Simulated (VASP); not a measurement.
# RbMgF3 (001), MgF2 faces, 2 units: relaxation and electronic structure, part 2 of 3

Aim: model RbMgF3 (001), MgF2 faces, 2 units by a slab and find how far its highest filled level lies below the vacuum.

VASP 6.6.1; PBE; plane waves and PAW (Mg, F, Rb_pv).

So far. Step 2 (Relaxing the slab): The run ended after 20 ionic steps, 0.199 eV below its first step, once the forces on the free atoms met EDIFFG = -0.03.

### 3. Vacuum level and density of states

A static run writes the electrostatic potential without exchange and correlation (LVHAR), which is flat in the vacuum and gives the level to count from. The dipole correction cancels the field that unlike faces would set up across the vacuum.

Input file INCAR:

```
SYSTEM = Rb2Mg3F8
PREC = Normal
ENCUT = 400
EDIFF = 1E-06
NELM = 120
ISMEAR = 0
SIGMA = 0.05
LREAL = Auto
ALGO = Fast
GGA = PE
NBANDS = 68
LORBIT = 11
LWAVE = .FALSE.
LCHARG = .TRUE.
LASPH = .TRUE.
IDIPOL = 3
LDIPOL = .TRUE.
DIPOL = 0.5 0.5 0.5
LVHAR = .TRUE.
LVACPOTAV = .TRUE.
LELF = .TRUE.
NEDOS = 1500
```

Input file POSCAR:

```
Rb2Mg3F8
1.0
    4.0600000000      0.0000000000      0.0000000000
    0.0000000000      4.0600000000      0.0000000000
    0.0000000000      0.0000000000     26.1200000000
Mg F Rb
3 8 2
Direct
    0.5000000000      0.5000000000      0.3427794399
    0.5000000000      0.5000000000      0.5000000000
    0.5000000000      0.5000000000      0.6572205601
    0.0000000000      0.5000000000      0.3370480313
    0.5000000000      0.0000000000      0.3370480313
    0.5000000000      0.5000000000      0.4201960781
    0.0000000000      0.5000000000      0.5000000000
    0.5000000000      0.0000000000      0.5000000000
    0.5000000000      0.5000000000      0.5798039219
    0.0000000000      0.5000000000      0.6629519687
    0.5000000000      0.0000000000      0.6629519687
    0.0000000000      0.0000000000      0.4177594627
    0.0000000000      0.0000000000      0.5822405373
```

Input file KPOINTS:

```
Automatic mesh
0
Gamma
6 6 1
0 0 0
```

PAW data sets: Mg, F and Rb_pv (PBE family, release 64).

Run with:

```sh
mpirun -np 4 vasp_std
```

The log of the run:

```text
[banner, memory and clock lines left out]
running    4 mpi-ranks, on    1 nodes
 distrk:  each k-point on    4 cores,    1 groups
 distr:  one band on    1 cores,    4 groups

 POSCAR found type information on POSCAR MgF Rb
 POSCAR found :  3 types and      13 ions
 LDA part: xc-table for (Slater+PW92), standard interpolation
 POSCAR, INCAR and KPOINTS ok, starting setup
 FFT: planning ... GRIDC
 FFT: planning ... GRID_SOFT
 FFT: planning ... GRID
 WAVECAR not read
 entering main loop
       N       E                     dE             d eps       ncg     rms          rms(c)
DAV:   1     0.616102762961E+03    0.61610E+03   -0.28876E+04  1384   0.760E+02
DAV:   2    -0.553410524647E+01   -0.62164E+03   -0.59642E+03  1724   0.244E+02
DAV:   3    -0.688624082314E+02   -0.63328E+02   -0.62916E+02  1668   0.819E+01
DAV:   4    -0.696395235897E+02   -0.77712E+00   -0.77659E+00  1640   0.104E+01
DAV:   5    -0.696471885806E+02   -0.76650E-02   -0.76645E-02  1740   0.970E-01    0.148E+01
RMM:   6    -0.631949826772E+02    0.64522E+01   -0.17178E+01  1662   0.129E+01    0.650E+00
RMM:   7    -0.630666327673E+02    0.12835E+00   -0.86293E-01  1815   0.262E+00    0.489E+00
RMM:   8    -0.629240534168E+02    0.14258E+00   -0.46548E-01  1725   0.307E+00    0.142E+00
RMM:   9    -0.628923831893E+02    0.31670E-01   -0.81781E-02  1882   0.915E-01    0.319E-01
RMM:  10    -0.628793767803E+02    0.13006E-01   -0.37444E-02  1775   0.545E-01    0.336E-01
RMM:  11    -0.628766294903E+02    0.27473E-02   -0.48957E-03  1807   0.211E-01    0.109E-01
RMM:  12    -0.628771494005E+02   -0.51991E-03   -0.44117E-03  1834   0.203E-01    0.111E-01
RMM:  13    -0.628780070248E+02   -0.85762E-03   -0.28893E-03  1931   0.141E-01    0.580E-02
RMM:  14    -0.628790517121E+02   -0.10447E-02   -0.97817E-04  1927   0.970E-02    0.525E-02
RMM:  15    -0.628795797228E+02   -0.52801E-03   -0.14365E-04  1940   0.331E-02    0.160E-02
RMM:  16    -0.628799803190E+02   -0.40060E-03   -0.14840E-04  1937   0.376E-02    0.269E-02
RMM:  17    -0.628800671443E+02   -0.86825E-04   -0.70485E-05  1924   0.265E-02    0.572E-03
RMM:  18    -0.628800861482E+02   -0.19004E-04   -0.46858E-06  1794   0.667E-03    0.203E-03
RMM:  19    -0.628801333289E+02   -0.47181E-04   -0.23592E-06  1620   0.415E-03    0.247E-03
RMM:  20    -0.628801508332E+02   -0.17504E-04   -0.74543E-07  1552   0.246E-03    0.120E-03
RMM:  21    -0.628801661596E+02   -0.15326E-04   -0.42457E-07  1499   0.209E-03    0.111E-03
RMM:  22    -0.628801703622E+02   -0.42025E-05   -0.10648E-07  1458   0.119E-03    0.146E-04
RMM:  23    -0.628801712554E+02   -0.89323E-06   -0.24886E-09  1139   0.463E-04
|                                                                             |
|           W    W    AA    RRRRR   N    N  II  N    N   GGGG   !!!           |
|           W    W   A  A   R    R  NN   N  II  NN   N  G    G  !!!           |
|           W    W  A    A  R    R  N N  N  II  N N  N  G       !!!           |
|           W WW W  AAAAAA  RRRRR   N  N N  II  N  N N  G  GGG   !            |
|           WW  WW  A    A  R   R   N   NN  II  N   NN  G    G                |
|           W    W  A    A  R    R  N    N  II  N    N   GGGG   !!!           |
|                                                                             |
|     Did not find any points to average over, which means that no vacuum     |
|     field-free region was found. Please increase the size of  your cell     |
|     in the dimension of the dipole correction to obtain accurate            |
|     workfunction values.                                                    |
|                                                                             |

   1 F= -.62880171E+02 E0= -.62880171E+02  d E =-.203374E-12
```

Wall time 23 s (4 MPI ranks of Intel Xeon 6975P-C (Granite Rapids), shared host); peak memory 0.65 GiB; 88 s of CPU time.

OUTCAR, selected parts (step 3):

```text
The static configuration has the point symmetry D_4h.

 Found     10 irreducible k-points:

   k-points           NKPTS =     10   k-points in BZ     NKDIM =     10   number of bands    NBANDS=     68

   NELECT =      76.0000    total number of electrons

 E-fermi :  -5.1769

 k-point     1 :       0.0000    0.0000    0.0000
  band No.  band energies     occupation
    ...
     34      -6.1568      2.00000
     35      -5.8860      2.00000
     36      -5.8860      2.00000
     37      -5.8807      2.00000
     38      -5.8807      2.00000
     39       0.5069      0.00000
     40       0.6709      0.00000
     41       1.7694      0.00000
     42       2.1686      0.00000
     43       2.4036      0.00000
    ...

 k-point     2 :       0.1667    0.0000    0.0000
  band No.  band energies     occupation
    ...
     34      -6.1693      2.00000
     35      -6.0037      2.00000
     36      -5.9742      2.00000
     37      -5.9637      2.00000
     38      -5.9555      2.00000
     39       0.8734      0.00000
     40       0.9770      0.00000
     41       2.0932      0.00000
     42       2.4446      0.00000
     43       2.6917      0.00000
    ...

  Total      -10.6970077    -10.6970077     -9.0255169      0.0000000      0.0000000      0.0000000
  in kB      -39.8059185    -39.8059185    -33.5859337      0.0000000      0.0000000      0.0000000
  external PRESSURE =     -37.7325902 kB  Pullay stress =       0.0000000 kB

 POSITION                                       TOTAL-FORCE (eV/Angst)
 -----------------------------------------------------------------------------------
      2.03000      2.03000      8.95340        -0.000000      0.000000      0.000515
      2.03000      2.03000     13.06000         0.000000     -0.000000      0.000000
      2.03000      2.03000     17.16660         0.000000      0.000000     -0.000515
      0.00000      2.03000      8.80369         0.000000     -0.000000      0.001183
      2.03000      0.00000      8.80369         0.000000     -0.000000      0.001183
      2.03000      2.03000     10.97552         0.000000     -0.000000      0.003595
      0.00000      2.03000     13.06000         0.000000     -0.000000      0.000000
      2.03000      0.00000     13.06000         0.000000     -0.000000      0.000000
      2.03000      2.03000     15.14448        -0.000000      0.000000     -0.003595
      0.00000      2.03000     17.31631         0.000000      0.000000     -0.001183
      2.03000      0.00000     17.31631         0.000000      0.000000     -0.001183
      0.00000      0.00000     10.91188         0.000000      0.000000     -0.021724
      0.00000      0.00000     15.20812         0.000000      0.000000      0.021724
 -----------------------------------------------------------------------------------
    total drift:                                0.000000     -0.000000      0.000000

  FREE ENERGIE OF THE ION-ELECTRON SYSTEM (eV)
  ---------------------------------------------------
  free  energy   TOTEN  =       -62.8801712554 eV

  energy  without entropy=      -62.8801712554  energy(sigma->0) =      -62.88017126

 vacuum level on the upper side and lower side of the slab         2.064         2.064

 total charge
# of ion       s       p       d       tot
------------------------------------------
    1        0.111   0.126   0.058   0.295
    2        0.113   0.136   0.064   0.314
    3        0.111   0.126   0.058   0.295
    4        1.764   4.403   0.000   6.167
    5        1.764   4.403   0.000   6.167
    6        1.766   4.416   0.000   6.181
    7        1.765   4.417   0.000   6.182
    8        1.765   4.417   0.000   6.182
    9        1.766   4.416   0.000   6.181
   10        1.764   4.403   0.000   6.167
   11        1.764   4.403   0.000   6.167
   12        0.061   6.067   0.094   6.223
   13        0.061   6.067   0.094   6.223
--------------------------------------------------
tot         14.575  47.800   0.369  62.744

[... 7 parts as in an earlier step ...]

[... 6 further parts left out ...]
```

This step gave:

* electronic cycles: 23
* Fermi energy: -5.177 eV
* vacuum levels: 2.079, 2.079 eV
* ionisation potentials of the upper and lower face: 7.494, 7.494 eV
* electron affinities of the upper and lower face: 1.572, 1.572 eV
* gap on the k-mesh: 5.922 eV
* least direct gap on the k-mesh: 6.388 eV

The density of states has structure finer than the step of the table below, so its rows give means over 2 eV, whole bins alone (the curve runs from -12.0 to 13.8 eV). Peaks (eV: height): total -6.9: 34.4, -1.3: 25.9, -0.7: 36.1, 12.3: 23.3; Mg s 8.1: 0.496, 9.6: 0.678, 13.4: 0.849, 13.6: 0.708; Mg p -2.2: 0.528, 10.0: 0.322, 10.9: 0.285, 12.1: 0.346; F s 9.3: 0.259, 9.6: 0.546, 10.0: 0.392, 10.3: 0.294; F p -2.2: 14.2, -1.3: 19.2, -0.7: 28.1, -0.4: 11.8.

Means over bins of 0.108 eV. Table of density of states by energy, zero at the valence-band top; means over each step; 7 of 8 lines; values in states/eV/cell:

```tsv
energy (eV)	total	Mg s	Mg p	F s	F p	Rb s	Rb p
-10	0	0	0	0	0	0	0
-8	1.82	8.9e-5	3.1e-4	0.00752	0.0438	1.3e-4	1.70
-6	4.18	3.1e-4	0.00101	0.0118	0.0626	3.2e-4	4.00
-4	1.94	0.106	0.0237	0.00523	1.23	7.8e-4	0.00385
-2	14.8	0.0460	0.147	0.0114	10.7	0.0548	0.286
0	7.25	0.00150	0.00484	0.00322	5.63	0.00254	0.0687
2	0	0	0	0	0	0	0
4	0	0	0	0	0	0	0
6	0.502	0.0394	0.00476	0.0240	0.0190	0.0206	0.00612
8	3.08	0.160	0.0450	0.0924	0.162	0.133	0.0725
10	8.60	0.182	0.151	0.210	0.488	0.235	0.345
12	10.4	0.105	0.145	0.0626	0.679	0.350	0.384
```

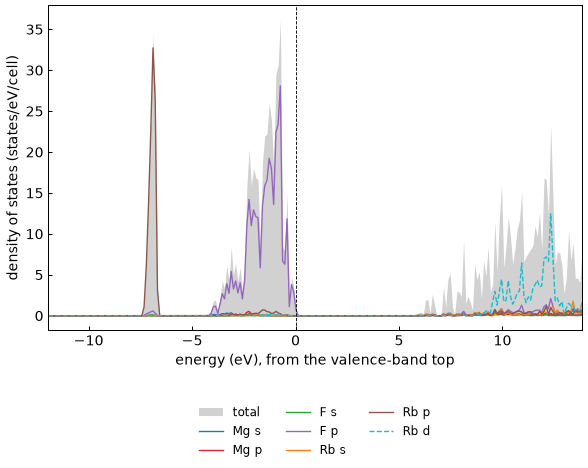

Density of states, plotted against energy.

The planar average of the electrostatic potential oscillates, so the rows of the table below give means over windows of 1.43 Å about each position, cut where the curve ends. Its maxima inside the range that stand out by 2 % of the span (Å: eV): 10.3: 5.04, 11.7: 5.19, 14.4: 5.19, 15.8: 5.04. Its minima: 8.9: -4.44, 11.0: 2.22, 13.1: -5.03, 15.1: 2.22, 17.2: -4.44.

Zero at the Fermi level. Planar average of the electrostatic potential against height; means over each step:

```tsv
height (Å)	planar average of the electrostatic potential (eV)
0.71	7.26
2.15	7.26
3.58	7.26
5.01	7.25
6.44	7.24
7.87	5.00
9.30	0.0704
10.73	3.61
12.16	2.96
13.59	0.401
15.02	3.63
16.45	2.41
17.88	2.07
19.31	7.20
20.74	7.25
22.17	7.26
23.60	7.26
25.03	7.26
```

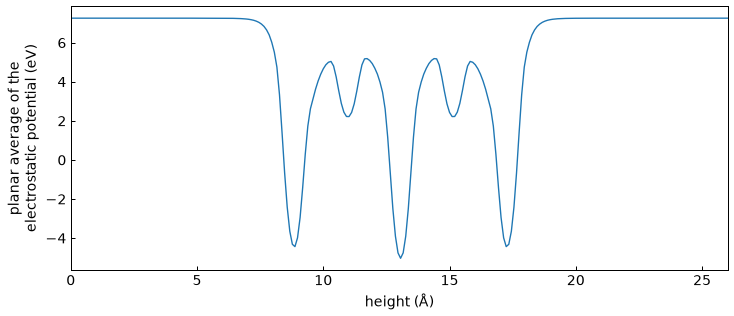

Planar average of the electrostatic potential against height.

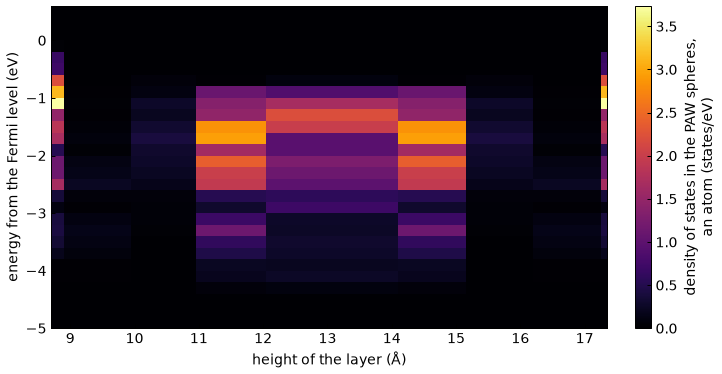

Density of states in the PAW spheres, an atom over height of the layer and energy from the Fermi level.

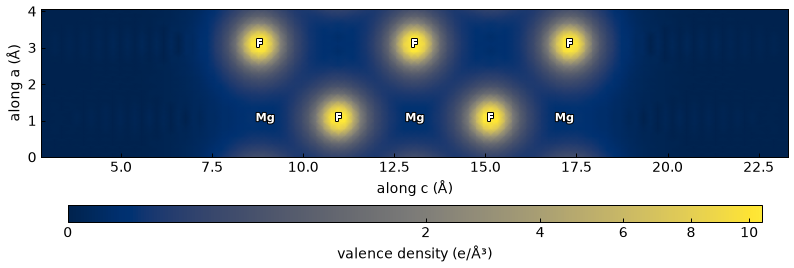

Valence density in the ca plane at fractional y = 0.500, with atoms of Mg and F within 0.2 Å of it. It is the smooth field of the valence electrons, not physical close to the nuclei. The map starts off the cell's origin, so that atoms lie inside it. The colour scale is stretched toward low values. The far vacuum is left out of the map.

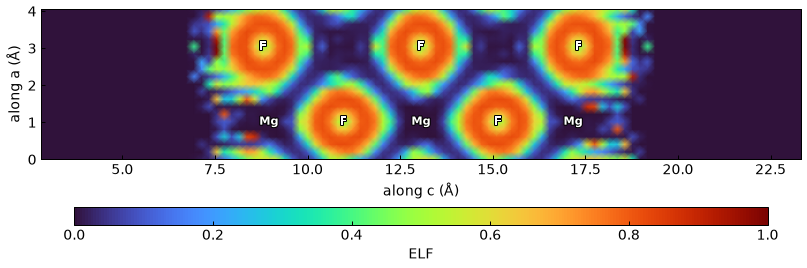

ELF in the ca plane at fractional y = 0.500, with atoms of Mg and F within 0.2 Å of it. It is the smooth field of the valence electrons, not physical close to the nuclei. The map starts off the cell's origin, so that atoms lie inside it. The far vacuum is left out of the map.

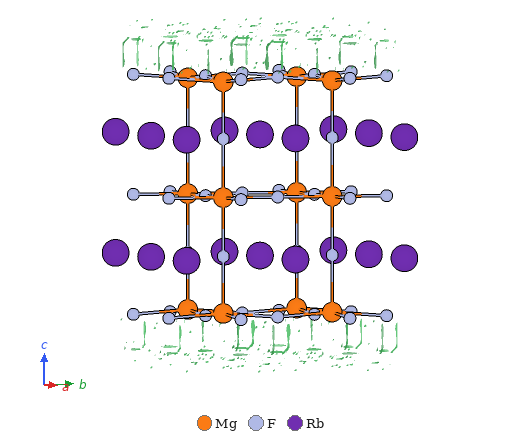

Surface of ELF = 0.85. 2×2×1 cells are drawn.

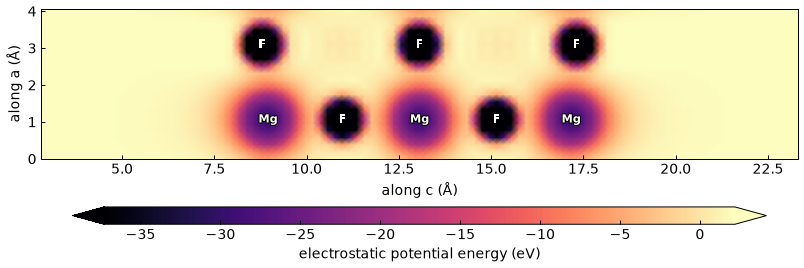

Electrostatic potential energy in the ca plane at fractional y = 0.500, with atoms of Mg and F within 0.2 Å of it. With pseudopotentials it is smooth inside the atoms' cores, unlike the true potential. The map starts off the cell's origin, so that atoms lie inside it. The far vacuum is left out of the map.

The map of layer states is cut here 0.5 eV above the Fermi level, so it leaves out the states above that, and it starts at -5 eV, leaving out a taller peak below that would set the scale.

The vacuum level lies 7.49 eV above the highest filled level at the upper face; both faces agree, as the slab has next to no dipole.

The program found no field-free point at its default tolerance, and its printed vacuum level lies off the flat part of the planar average, by -0.01 eV at the upper face; the levels here are read from the flat part.

[end of part 2 of 3]

[Lines on the potential files, build, host, timing and source positions are cut from VASP's logs without a mark.]

[Logs are printed without paths, hosts, clocks, repeated set-up lines and the standing remarks that a program may print on its own settings, such as how far it seeks lower states.]

[Hosts, paths, dates, database ids (printed as entryN), source tags and the programs' standing remarks are cut or masked in the printed files.]

[Runs that stopped without an error message from VASP are left out.]

[In band tables of VASP the shares of atoms and orbitals are scaled to a sum of 1 inside the atoms' spheres.]
